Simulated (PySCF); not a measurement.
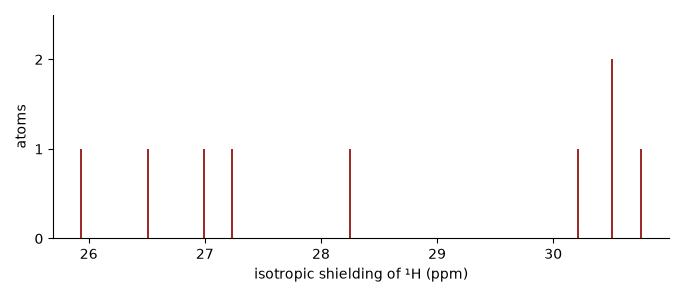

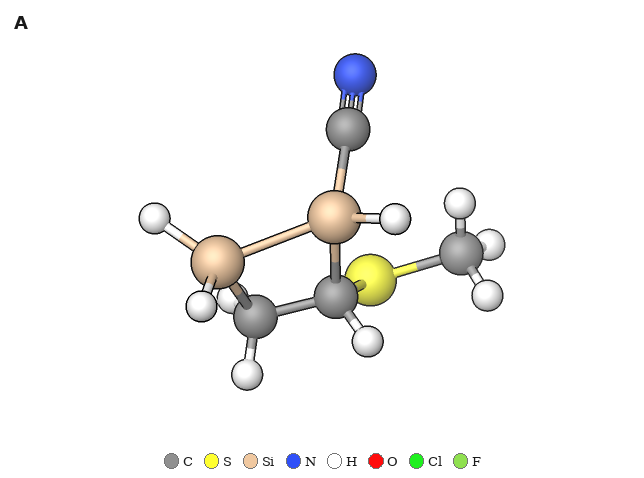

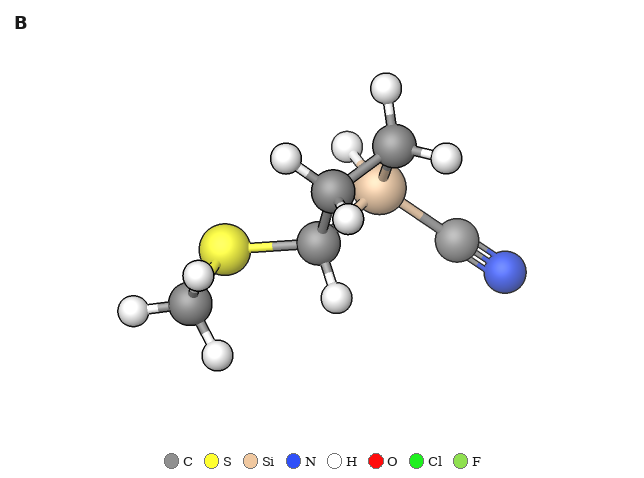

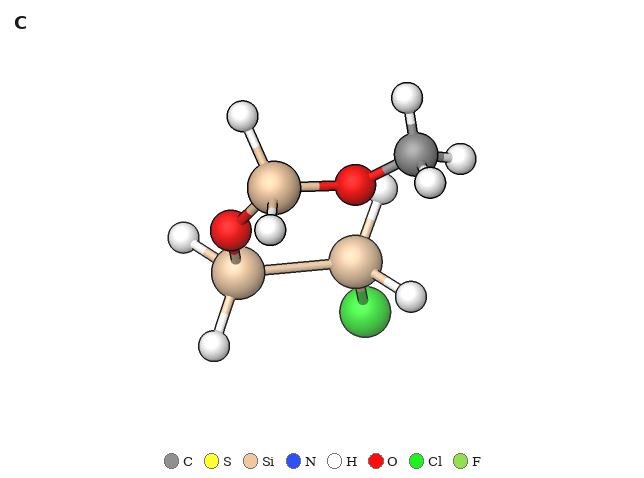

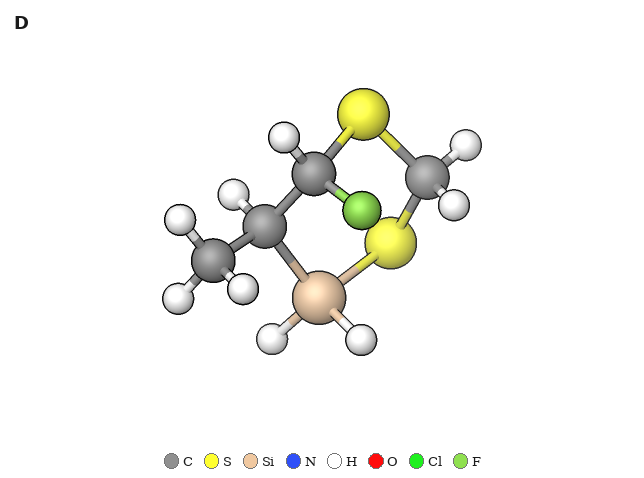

The sticks are computed shieldings of one of the molecules, for one fixed geometry (GFN2-xTB) with near-equal lines merged to their mean. Low shielding means a high chemical shift. Method: GIAO PBE0/pcSseg-1 NMR shielding, non-relativistic, gas phase (PySCF 2.14.0).

Question: Which molecule gives this pattern?

Answer: D, `C[C@@H]1[SiH2]SCS[C@@H]1F`. Its 9 H atoms give lines at 25.93, 26.51, 26.99, 27.24, 28.25, 30.22, 30.51 (2 atoms), 30.75 ppm.

The geometry is semi-empirical. Around Si such bond lengths and angles can be off by a tenth of an ångström or more and by several degrees, and values that hang on the shape move with them.

Run times: 4 timed runs behind this (PBE0/pcSseg-1 NMR shielding; inputs of 16 to 17 atoms) took 26 to 45 s of wall time each, on one thread of various Intel Xeon processors. The hosts were shared with other jobs.
